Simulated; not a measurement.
**Run report: BiMo, single-point calculation**

System: BiMo (Fm-3m, 2 atoms in the cell).
Method: DFT, r2SCAN, plane waves, PAW, no spin polarisation.

The structure was built on a prototype by a generator; it need not be a known phase. Figures and captions count atoms from 1; the log counts them from 0 in places.

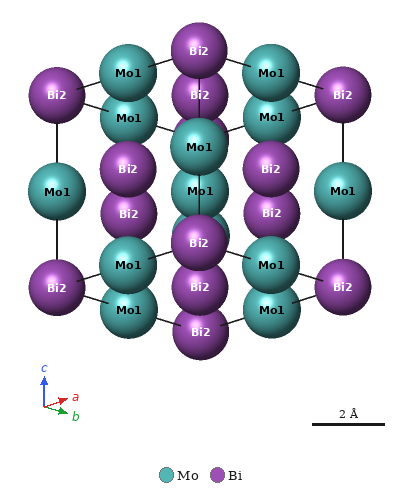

The input geometry (spheres-only view of the cell 4 times as large as that of the calculation, set on its symmetry axes, seen at an oblique angle; atoms are numbered from 1 in the order of the input). An atom can appear more than once, as a periodic image.

Results in brief:

```csv
quantity,value
outcome,converged
space group (tolerance 0.01 Å),Fm-3m (225)
electrons treated,29
free energy,−17376.0756 eV
Fermi energy,15.427 eV
pressure,0.00 GPa
largest force (length of the vector),under 0.001 eV/Å
hardware,"2 threads of Arm Neoverse V2, 24 GiB of memory available, shared host"
wall time,5 s (CPU time 9.8 s)
peak memory,0.48 GiB
```

Settings chosen away from the usual ones: scf.n_extra_bands = 32, scf.lower_state_search = "standard". Spin–orbit coupling is left out, which matters for Bi.

Input file:
```yaml
crystal:
  lattice:
    - [0.0, 2.8274289403, 2.8274289403]
    - [2.8274289403, 0.0, 2.8274289403]
    - [2.8274289403, 2.8274289403, 0.0]
  atoms:
    - { symbol: Mo, position: [0.5, 0.5, 0.5] }
    - { symbol: Bi, position: [0.0, 0.0, 0.0] }
basis:
  ecutwfc: 500
  ecutrho_ratio: 4
kpoints:
  mp_grid: { grid: [10, 10, 10] }
hamiltonian:
  xc: r2scan
scf:
  occupations: { method: gaussian, width: 0.05 }
  n_extra_bands: 32
  lower_state_search: standard
output:
  forces: true
  stress: true
  write_density: true
  write_potential: true
  elf: true
  volumetric_format: npy
```

Launched with:
```bash
dft run input.yaml --threads 2 --pin off --max-ram 2662MiB --backend cpu --events-out ev --progress --plain --runs-dir out
```

Log:
```
scf.n_extra_bands = 32 over 15 filled bands (N_el = 29.0): the run solves 47 bands
Engine: dft, aarch64-unknown-linux-gnu
Pseudopotentials: kind: paw
Pseudopotential: Mo, paw, valence charge 14, recommended cutoff 500 eV (meta_gga), Mo.paw
Pseudopotential: Bi, paw, valence charge 15, recommended cutoff 500 eV (meta_gga), Bi.paw
Functional definition: r2SCAN
  parameter k0 = 0.174
  parameter k1 = 0.065
  parameter a1 = 4.9479
  exchange = r2scan_x(k0 = k0, k1 = k1, a1 = a1)
  correlation = r2scan_c
Crystal: 2 atoms, lattice volume = 45.207 Å³
Basis set: ecut = 500 eV, 1139 PW (Γ), exchange–correlation on 120×120×120 points (64 copies of the dense FFT grid, shifted against one another)
Bands: 47, of which v1, the nominal top of the filled ones, is band 15 counted from 1 (14 counted from 0)
Symmetry: 48 space group operations
Space group: Fm-3m (ITA 225), of the structure as read, at distance tolerance 3.6e-5 Å
k-points: 47 of 1000
Non-local potential: Mo, projectors of the file, l = 0: 3, l = 1: 2, l = 2: 2, l = 3: 1
Non-local potential: Bi, projectors of the file, l = 0: 2, l = 1: 2, l = 2: 2, l = 3: 2
PAW form: soft (Blöchl's): semilocal exchange-correlation on the pseudo side does not see the compensation charge
PAW frozen core: Mo, regenerated for the run's functional (the file was generated under x = pbe(κ = 0.804, μ = 0.2195149727645171), c = pbe(β = 0.06672455060314922))
PAW frozen core: Bi, regenerated for the run's functional (the file was generated under x = pbe(κ = 0.804, μ = 0.2195149727645171), c = pbe(β = 0.06672455060314922))
PAW one-centre angular grid: Mo, 590 points (default); XC on 160 Gauss nodes
PAW one-centre angular grid: Bi, 590 points (default); XC on 160 Gauss nodes
Initial density: superposition of atomic densities (neutral atoms: chi_scale 0, normalization atom), corrected by the library's trained network
Initial wavefunctions: pseudopotential atomic-orbital guess
Functional: x = r2scan, c = r2scan; τ floored in thin density (d = 2e-4 eV/Å³)
SCF iter   1: F=-17376.067986 eV  HF=-17376.046024 eV  |F-HF|=2.20e-2  |Δ(HF+E_count)|=         —  Δρ=6.30e-3  dr2=1.08e-2  dr2_τ=5.76e-3  ethr=1.77e-3  ⟨swp⟩=6.0  Hψ=11346  notcnv=0  defer=842
preconditioner: auto → Kerker (q_TF=auto, 2.534 Å⁻¹)  [metal: Δε(μ)=0.018 eV  Ē_g=34.647 eV  σ=0.050 eV  W_gap=0.19  n_scr=14 (ndim 8)  ℏωp=25.3 eV  f_vac=0.000  D(μ)=4.49/eV (n_scr^D=58)]
SCF iter   2: F=-17376.075191 eV  HF=-17376.073265 eV  |F-HF|=1.93e-3  |Δ(HF+E_count)|=   2.72e-2  Δρ=3.35e-3  dr2=2.26e-3  dr2_τ=2.89e-4  ethr=3.71e-5  ⟨swp⟩=2.0  Hψ=3299  notcnv=0  defer=1257
SCF iter   3: F=-17376.075515 eV  HF=-17376.075090 eV  |F-HF|=4.25e-4  |Δ(HF+E_count)|=   1.82e-3  Δρ=1.31e-3  dr2=5.43e-4  dr2_τ=5.62e-5  ethr=7.79e-6  ⟨swp⟩=2.1  Hψ=1433  notcnv=0  defer=1257
SCF iter   4: F=-17376.075616 eV  HF=-17376.075602 eV  |F-HF|=1.38e-5  |Δ(HF+E_count)|=   5.12e-4  Δρ=2.99e-4  dr2=4.78e-5  dr2_τ=1.84e-6  ethr=1.87e-6  ⟨swp⟩=2.0  Hψ=1394  notcnv=0  defer=1257
SCF iter   5: F=-17376.075617 eV  HF=-17376.075617 eV  |F-HF|=1.71e-7  |Δ(HF+E_count)|=   1.54e-5  Δρ=5.67e-5  dr2=2.01e-6  dr2_τ=3.73e-8  ethr=1.65e-7  ⟨swp⟩=2.0  Hψ=1200  notcnv=0  defer=1257
SCF iter   6: F=-17376.075618 eV  HF=-17376.075618 eV  |F-HF|=1.07e-7  |Δ(HF+E_count)|=   4.90e-7  Δρ=1.59e-5  dr2=8.23e-8  dr2_τ=6.29e-9  ethr=3.45e-10  ⟨swp⟩=18.1  Hψ=20537  notcnv=0
SCF 1 converged in 6 iterations: F = -17376.075618 eV  dr2 = 8.23e-8
  greatest PAW one-centre occupation: 0.996 electrons in one spin orbital (limit 2), on the Mo atom at site 0 (counted from 0), in its partial waves of l = 0
SCF converged after 6 iterations
Free energy (F): -17376.075618 eV
Harris-Foulkes:  -17376.075618 eV  (|F-HF|=1.07e-7)
Internal energy: -17376.069914 eV  (E = F + TS)
E sigma→0 (E₀):  -17376.072766 eV
Entropy (-TS):   -0.005704 eV (-2.852 meV/atom)
Fermi energy:    15.426944 eV
--- Per-component energies (eV) ---
  E_band       = -178.695793
  E_kinetic    = 744.936382
  E_local      = -2320.502674  (includes V_loc(G=0)·N_el)
  E_nonlocal   = 707.624492
  E_hartree    = 757.753238
  E_xc         = -316.530399
  E_vxc        = -408.679084  (∫ρ·V_xc dr)
  E_paw        = -13909.687627  (= ΣΔE_a)
  E_vpaw       = -445.109816  (= ΣTr[D̂ρ^β])
  E_aug_tail   = -0.000257  (compensation charges beyond the density's cutoff)
  E_vtau       = 27.521804  (kinetic-family band-sum trace: ∫τ·v_τ [+ j·A + Jᵃ·Aᵃ] dr)
  E_ewald      = -3040.317412
  E_core_change = 0.654344  (= ΣΔE_core)
  E_smearing   = -0.005704  (= −TS)
  E_closure    = 0.000000  (closes the sum)
  Σ components = -17376.075618   (vs F -17376.075618, Δ=0.00e0)
--- Forces (eV/Å), atoms counted from 1 ---
  atom   1  Mo     0.00000000    -0.00000000     0.00000000
  atom   2  Bi    -0.00000000    -0.00000000     0.00000000
  max |Σ_I F_I| component: 6.18e-29 eV/Å
--- Stress (GPa, compression-positive) ---
        0.001593       0.000000      -0.000000
        0.000000       0.001593      -0.000000
       -0.000000      -0.000000       0.001593
  P = ⅓ Tr σ = 0.0016 GPa (0.016 kbar)
--- Band table (eV; the first three rows and the last of 47) ---
  k-point 0: bands = ["-47.3826", "-20.7982", "-20.7982", "-20.7982", "-8.2998", "-8.2998", "-8.1999", "-8.1999", "-8.1999", "1.9530", "14.2712", "14.2712", "14.2712", "14.7926", "14.7926", "16.8624", "16.8624", "16.8624", "20.6614", "22.7642", "27.1742", "27.1742", "27.1742", "27.6857", "27.6857", "27.6857", "32.1644", "32.1644", "35.1601", "36.7736", "36.7736", "36.7736", "45.1983", "45.1983", "45.1983", "46.3590", "46.3590", "47.0518", "47.6592", "47.6592", "47.6592", "48.3796", "48.3796", "48.3796", "49.9264", "49.9264", "49.9264"]
  k-point 1: bands = ["-47.3824", "-20.8033", "-20.7998", "-20.7998", "-8.2935", "-8.2935", "-8.1980", "-8.1963", "-8.1963", "2.0898", "13.8460", "14.0708", "14.0708", "14.5005", "14.5005", "16.2753", "17.5774", "17.5774", "21.6274", "22.9380", "26.1144", "26.4474", "26.4474", "28.0453", "28.0453", "28.7720", "32.3947", "32.3947", "35.8645", "36.8522", "36.8522", "36.8973", "44.6138", "44.6138", "45.1910", "45.3556", "45.3556", "45.7077", "46.9396", "47.1300", "47.5956", "47.5956", "48.8817", "48.8817", "50.5532", "51.0327", "51.0327"]
  k-point 2: bands = ["-47.3817", "-20.8165", "-20.8039", "-20.8039", "-8.2772", "-8.2772", "-8.1928", "-8.1863", "-8.1863", "2.4821", "12.5548", "13.2446", "13.2446", "14.6572", "14.6572", "15.8047", "18.8669", "18.8669", "22.0536", "23.9155", "25.2550", "25.2550", "25.9890", "28.4325", "28.4325", "29.9664", "32.9402", "32.9402", "36.6370", "36.6370", "37.2616", "37.5921", "42.0077", "43.3834", "43.3834", "44.5461", "44.5461", "45.4197", "46.0361", "46.2825", "47.6907", "47.6907", "48.8021", "48.8021", "49.7622", "52.1220", "53.7095"]
  k-point 46: bands = ["-47.3793", "-20.8314", "-20.8240", "-20.8238", "-8.2896", "-8.2437", "-8.1909", "-8.1624", "-8.1326", "3.9234", "11.2725", "11.7969", "11.8219", "15.4822", "15.8258", "15.8691", "16.3592", "16.8945", "22.6433", "24.7899", "25.6910", "25.8229", "28.7743", "29.3305", "32.7616", "33.0426", "33.0616", "34.4407", "34.8583", "34.8757", "37.5856", "38.8103", "40.1063", "41.1700", "41.3120", "42.0128", "43.7436", "43.8790", "44.7345", "45.6020", "45.8418", "46.0190", "49.7951", "50.5888", "50.8147", "51.7210", "52.4875"]
```

File rho_z.tsv:
```
# z_ang	rho[e/angstrom^3]
# format = dft-planar-average/11
# lattice	0.000000000	2.827428940	2.827428940
# lattice	2.827428940	0.000000000	2.827428940
# lattice	2.827428940	2.827428940	0.000000000
# sites	2
# site	42	2.827428940	2.827428940	2.827428940
# site	83	0.000000000	0.000000000	0.000000000
0.000000	8.945523e-1
0.133286	8.741221e-1
0.266573	8.166800e-1
0.399859	7.311859e-1
0.533145	6.295805e-1
0.666431	5.267104e-1
0.799718	4.399101e-1
0.933004	3.890672e-1
1.066290	3.889685e-1
1.199577	4.381184e-1
1.332863	5.221694e-1
1.466149	6.232798e-1
1.599435	7.214031e-1
1.732722	7.983506e-1
1.866008	8.452206e-1
1.999294	8.607478e-1
2.132580	8.452206e-1
2.265867	7.983506e-1
2.399153	7.214031e-1
2.532439	6.232798e-1
2.665726	5.221694e-1
2.799012	4.381184e-1
2.932298	3.889685e-1
3.065584	3.890672e-1
3.198871	4.399101e-1
3.332157	5.267104e-1
3.465443	6.295805e-1
3.598730	7.311859e-1
3.732016	8.166800e-1
3.865302	8.741221e-1
```

File v_z.tsv:
```
# z_ang	v_es[eV]	v_tot[eV]
# format = dft-planar-average/11
# xc	r2scan
# density_cutoff_ev	2000
# datasets	Mo=:simpson_from_first_knot:soft:shift=0	Bi=:simpson_from_first_knot:soft:shift=0
# lattice	0.000000000	2.827428940	2.827428940
# lattice	2.827428940	0.000000000	2.827428940
# lattice	2.827428940	2.827428940	0.000000000
# sites	2
# site	42	2.827428940	2.827428940	2.827428940
# site	83	0.000000000	0.000000000	0.000000000
0.000000	1.773872e0	-1.077638e1
0.133286	2.016971e0	-1.049080e1
0.266573	2.741781e0	-9.672547e0
0.399859	3.914182e0	-8.365028e0
0.533145	5.427456e0	-6.681777e0
0.666431	7.068532e0	-4.851763e0
0.799718	8.500370e0	-3.194529e0
0.933004	9.373224e0	-2.169304e0
1.066290	9.508754e0	-2.033973e0
1.199577	8.995258e0	-2.641084e0
1.332863	8.067783e0	-3.784655e0
1.466149	6.959738e0	-5.179879e0
1.599435	5.875759e0	-6.470428e0
1.732722	4.978355e0	-7.507674e0
1.866008	4.389333e0	-8.193230e0
1.999294	4.184120e0	-8.427304e0
2.132580	4.389333e0	-8.193230e0
2.265867	4.978355e0	-7.507674e0
2.399153	5.875759e0	-6.470428e0
2.532439	6.959738e0	-5.179879e0
2.665726	8.067783e0	-3.784655e0
2.799012	8.995258e0	-2.641084e0
2.932298	9.508754e0	-2.033973e0
3.065584	9.373224e0	-2.169304e0
3.198871	8.500370e0	-3.194529e0
3.332157	7.068532e0	-4.851763e0
3.465443	5.427456e0	-6.681777e0
3.598730	3.914182e0	-8.365028e0
3.732016	2.741781e0	-9.672547e0
3.865302	2.016971e0	-1.049080e1
```

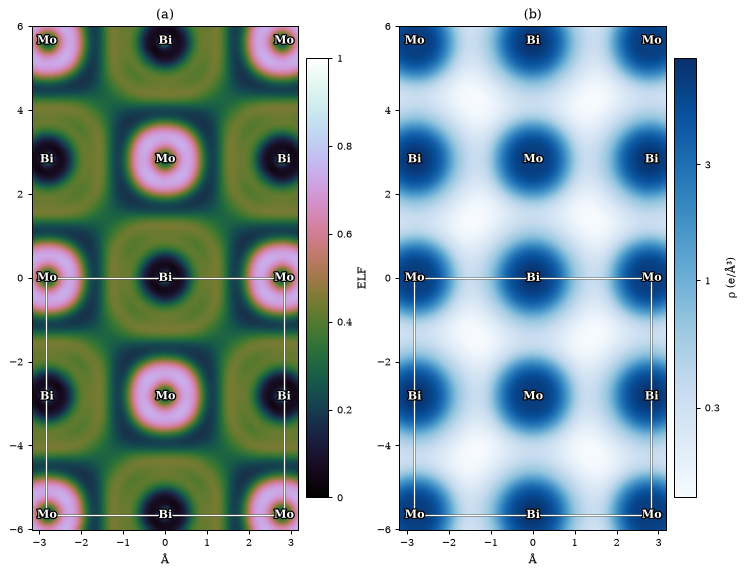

(a) ELF; (b) valence pseudo-density on the (010) plane of the conventional cell. Away from the nuclei the density in this plane falls to 0.13 e/Å³ at its lowest. The strong features right at Mo lie inside the PAW spheres (semicore, d or f shells) and say nothing about bonding. Core electrons are frozen (PAW), so the fields are smoothed inside the atomic spheres.

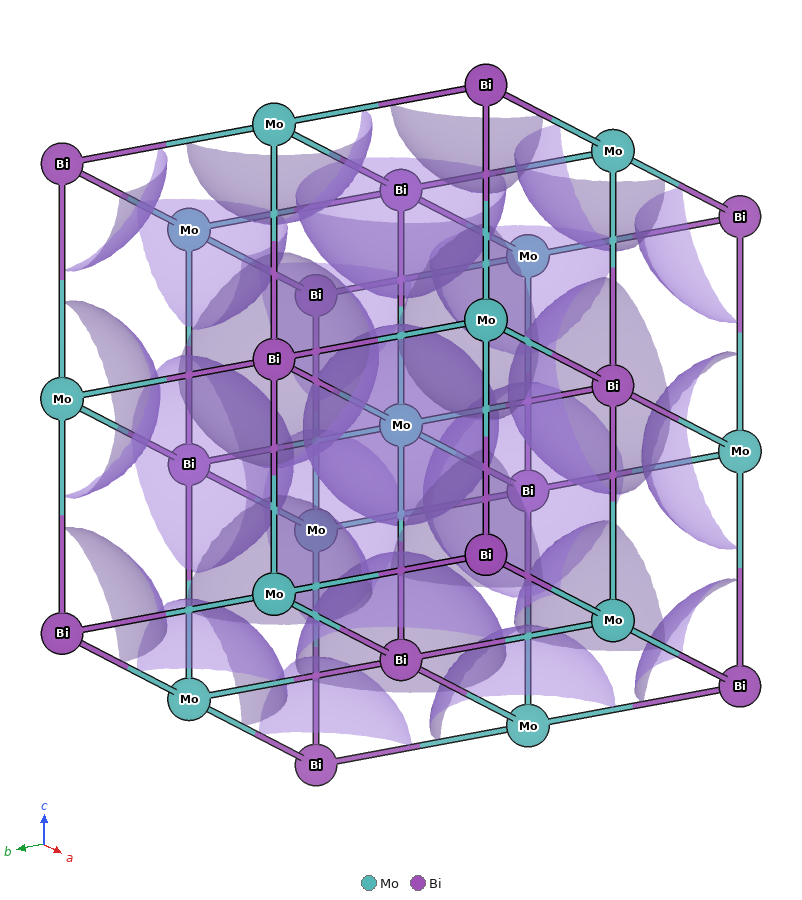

Isosurface of the valence pseudo-density at 0.4 e/Å³ (purple), seen at an oblique angle. Sticks mark near contacts. The outline is the cell set on symmetry axes. At this value the density breaks into separate islands; it holds about 80 % of the electrons treated as valence (semicore included). It is pinched off along the Bi–Mo (2.83 Å) contacts. On the grid the lowest density along these lines, outside the cores, is 0.34 e/Å³ (Bi–Mo, 2.83 Å).
